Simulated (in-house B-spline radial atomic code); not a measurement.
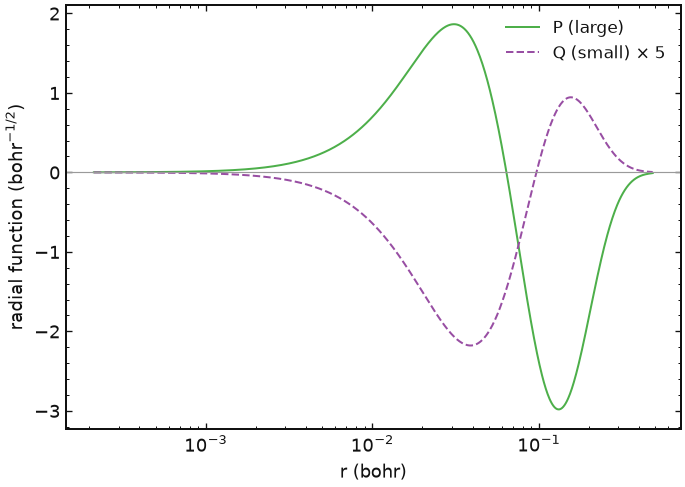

The Pu⁸²⁺ ion in the configuration [Ne] 3s1 3p1 (open shells shared over both j by 2j + 1). Method: Dirac-Hartree-Fock, average of configuration, Fermi nucleus, basis-set limit; computed with an in-house B-spline radial code.

The plot shows the large and small radial components of one occupied spinor.

Which spinor (n, l, j) is it?

Answer. It is 3p3/2. The spinor has κ = −2: the large component has l = 1 and 1 radial node (r = 0.0640 bohr), the small one has l = 2. The small component carries 1.1 % of the norm; ⟨r⟩ = 0.138 bohr and the eigenvalue is −11.26 keV. The nodes of P give n − l − 1 and its extent picks the shell; Q has as many nodes as P for κ < 0 and one more for κ > 0.

Cost: the calculation behind this took 0.2 s of wall time on one thread (processor not recorded).
